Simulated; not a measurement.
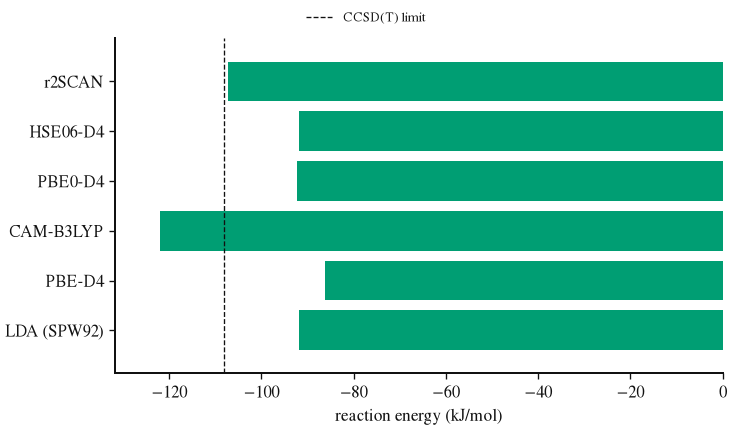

Electronic reaction energy of AlSi₂N₂H₉ ([NH2][Al]([NH2])[SiH2][SiH3]) + CH₄O (CO) → CH₇AlN₂O (C[O][Al]([NH2])[NH2]) + Si₂H₆ ([SiH3][SiH3]) (SMILES in brackets) at several levels (functionals in def2-TZVPP unless a basis is named), isolated molecules at PBE0-D4 triple-zeta geometries, minima by their frequencies, no zero-point or thermal terms. The line is frozen-core CCSD(T) at the basis limit (MP2 extrapolated from triple and quadruple zeta, plus CCSD(T) less MP2 in a smaller set). No dispersion term is added to r2SCAN and CAM-B3LYP.

> Which level comes closest to the line (CCSD(T) limit), and which misses most?

Closest r2SCAN (−107.3 kJ/mol), against −108.2 kJ/mol; farthest PBE-D4 (−86.3 kJ/mol).

> What range do the values span, the line included?

From −122.0 kJ/mol (CAM-B3LYP) to −86.3 kJ/mol (PBE-D4).

Known limits of this run: one conformer of each flexible molecule.
